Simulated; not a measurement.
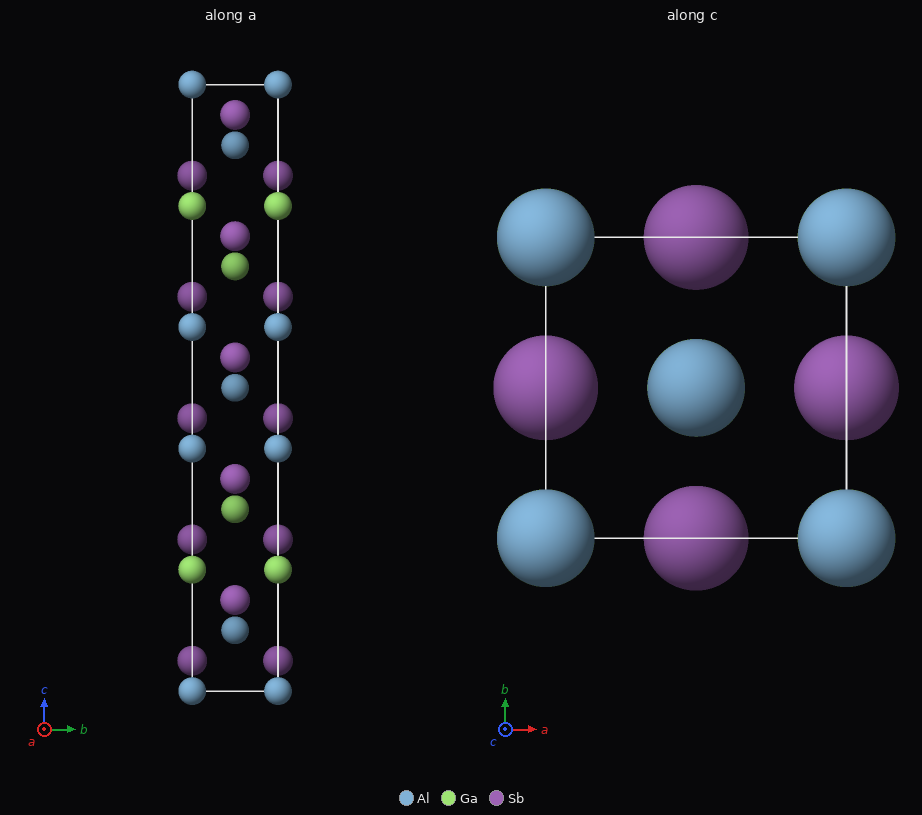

The structure above is drawn in spheres-only style and viewed along the a axis and along the c axis. The frame is the conventional unit cell; atoms at its boundary are shown with their periodic copies.

Al$_{3}$Ga$_{2}$Sb$_{5}$, space group I-4m2 (No. 119), a = 4.40 Å, b = 4.40 Å, c = 31.10 Å, α = 90.00°, β = 90.00°, γ = 90.00°.

Setup: DFT PBE, scalar-relativistic, plane waves, PAW; an energy cutoff of 420 eV, k-points about 0.17 Å⁻¹ apart, Gaussian smearing of 0.02 eV, no spin polarisation.

> Predict the gap.

A semiconductor at this level, with a gap of 0.56 eV on the k-mesh (the true edges may lie between mesh points, so the gap can be somewhat smaller).

Provenance: a structure type filled with these elements by a generator (whether the compound takes this form wasn't checked). Earlier steps of the study, as a rule a relaxation of our own, may have changed the cell and positions, so they can lie some per cent off the listed ones. The program was used for an electronic-structure calculation on it.

Time and hardware: the run behind this (10 atoms in its input, 3 SCF iterations) needed 2.1 min (wall time) on 4 threads of Intel Xeon at 2.5 GHz (Skylake/Cascade Lake), with a peak memory of 2.2 GiB. The host was shared, so the time is rough. The program was a development build.
